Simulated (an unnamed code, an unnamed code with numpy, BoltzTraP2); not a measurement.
## CsRbF2 (invented, alpha-NaFeO2 type): Seebeck coefficient, 900 K against p-type doping, fitted and tested on a withheld row

System: CsRbF2 (invented, alpha-NaFeO2 type), 1 Rb, 1 Cs and 2 F in the cell, space group R-3m. Cell as run: a = 7.276, b = 7.276, c = 7.276 Å, angles 33.5, 33.5, 33.5°, 4 atoms. From the study “CsRbF2 (invented, alpha-NaFeO2 type): band edges, effective masses and transport”.

Method: DFT PBE, scalar-relativistic, plane waves, PAW (unnamed code). Settings shared by all rows: cutoff 420 eV. Semilocal functionals usually give gaps that are too small, and light masses that are too light along with them. Spin–orbit coupling is left out, which can shift and split bands of the heavier elements. The structure was built on a prototype and is not known to exist; its stability against other structures was not tested.

Boltzmann transport in rigid bands with a constant relaxation time, without phonon drag. Mean of the diagonal.

The table, with one value held back:

| p-type doping (cm⁻³) | Seebeck coefficient, 900 K (μV/K) |
| --- | --- |
| 1.000e17 | 1151.5 |
| 1.000e18 | 953.1 |
| 3.000e18 | 858.4 |
| 1.000e19 | ? |
| 3.000e19 | 660.0 |
| 1.000e20 | 556.2 |
| 3.000e20 | 461.5 |
| 1.000e21 | 357.7 |

**Question.** Fit the rows given and predict the Seebeck coefficient, 900 K at p-type doping = 1.000e19 cm⁻³.

**Law.** For a non-degenerate semiconductor the Seebeck coefficient moves by (k/e) ln 10 = 198 μV/K for each decade of carriers, a straight line in log10 n. Only rows with |S| over 200 μV/K (a picked bound, near the onset of degeneracy) and past any maximum of |S| are used. In symbols, S = c0 + c1 log10 n, with Seebeck coefficient, 900 K in μV/K.

**Fit.** Least squares on 7 rows: the means are 19.2044 for log10 n and 714.057 for the value; the sums about the means are Sxx = 12.39 and Sxy = -2458.8. So c1 = Sxy/Sxx = -198.45 and c0 = 714.057 − c1 × 19.2044 = 4525.17.

| p-type doping (cm⁻³) | log10 n | computed | fit | computed − fit |
| --- | --- | --- | --- | --- |
| 1.000e17 | 17 | 1151.5 | 1151.52 | -0.02 |
| 1.000e18 | 18 | 953.1 | 953.07 | 0.03 |
| 3.000e18 | 18.477 | 858.4 | 858.41 | -0.01 |
| 3.000e19 | 19.477 | 660.0 | 659.96 | 0.04 |
| 1.000e20 | 20 | 556.2 | 556.17 | 0.03 |
| 3.000e20 | 20.477 | 461.5 | 461.51 | -0.01 |
| 1.000e21 | 21 | 357.7 | 357.72 | -0.02 |

The slope is -198 μV/K a decade, 100 % of the non-degenerate 198.

**Prediction.** At p-type doping = 1.000e19 cm⁻³, log10 n = 19, so the law predicts 754.62 μV/K. The computed value is 754.7 μV/K, 0.08 above the prediction (under 0.1 % of it). The row lies between fitted rows, so this is an interpolation. The miss is 3.2 times the rms residual of the fit, 0.03.

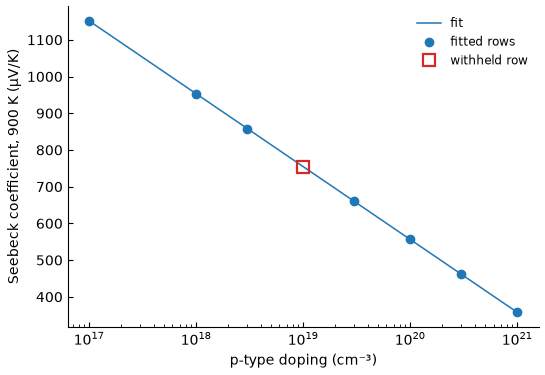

The rows, the fitted law and the withheld row.

Measured cost of this study's runs, whether or not they are used above (unnamed code, PBE, CsRbF2, 4 atoms, k-mesh 6×6×6, cutoff 420 eV), all on 2 threads of Intel Xeon Platinum 8175M at 2.50GHz (Skylake/Cascade Lake), shared host:

| run | dense mesh | runs | wall time |
| --- | --- | --- | --- |
| SCF | – | 1 | 2 s |
| cell relaxation | – | 2 | 6.3 to 18 s each |
| SCF, dense-mesh levels and bands, from a saved state | 18×18×18 | 1 | 25 s |
| SCF and states at listed k-points, from a saved state | – | 3 | 2.8 to 11 s each |

[Hosts, paths, dates, database ids (printed as entryN), source tags and the programs' standing remarks are cut or masked in the printed files.]
